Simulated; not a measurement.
Consider Al wire of staggered 3-rings.

The structure is that after relaxation.

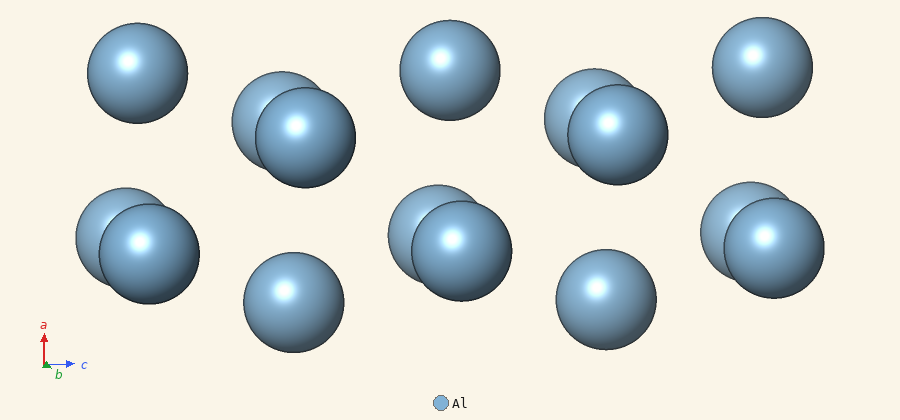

The structure (aluminium light blue). 1×1×2 cells are drawn. Some periodic images of atoms are drawn too.

The cell holds 6 atoms: 6 Al. Cell: a = 10.033 Å, b = 9.600 Å, c = 4.426 Å, α = 90.0°, β = 90.0°, γ = 90.0°. Vacuum lies along a and b. The structure's axis is c.

```xyz
6
Lattice="10.0330 0.0000 0.0000 0.0000 9.6000 0.0000 0.0000 0.0000 4.4261" Properties=species:S:1:pos:R:3
Al    4.2059    6.2084    0.0000
Al    4.2059    3.3912    0.0000
Al    6.6444    4.7998    0.0000
Al    3.3883    4.7998    2.2131
Al    5.8268    6.2084    2.2131
Al    5.8268    3.3912    2.2131
```

Method: DFT PBE, plane waves, PAW; relaxation at a fixed period. Settings: stretch 1.03, cutoff 420 eV, 1×1×14 k-mesh, smearing width 0.05 eV. Values taken over the cell's volume include its vacuum.

Give the electronic bands at this level of theory.

An even count of 18 valence electrons could fill 9 bands, but bands overlap in energy here, so the system is a metal. Of the bands kept, 4 cross the Fermi level on this path.

The electronic bands at the labelled points (eV, zero at the Fermi level):

| point | band 6 | band 7 | band 8 | band 9 | band 10 | band 11 | band 12 | band 13 |
| --- | --- | --- | --- | --- | --- | --- | --- | --- |
| Γ | -2.10 | -1.70 | -1.24 | 0.66 | 0.67 | 1.38 | 1.52 | 1.71 |
| Z | -3.94 | -0.40 | -0.40 | -0.36 | -0.36 | -0.06 | -0.06 | 3.30 |

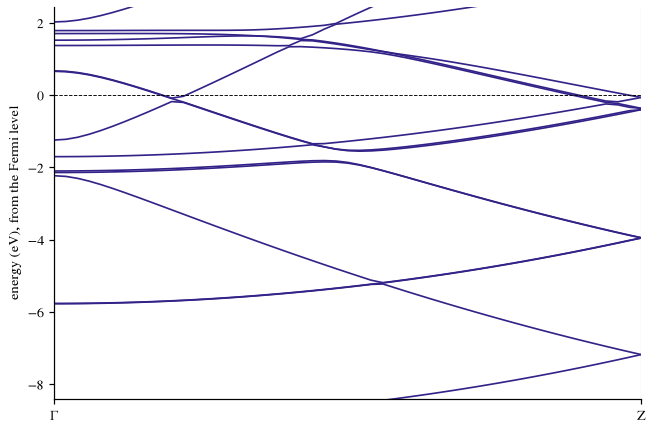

Electronic bands along the path.

Run time: 3.1 s on 8 threads of Arm Neoverse V2, shared host (relaxation of atoms and bands, PBE, Al, 6 atoms, k-mesh 1×1×14, cutoff 420 eV).

[Logs are printed without paths, hosts, clocks, repeated set-up lines and the standing remarks that a program may print on its own settings, such as how far it seeks lower states.]

[Hosts, paths, dates, database ids (printed as entryN), source tags and the programs' standing remarks are cut or masked in the printed files.]
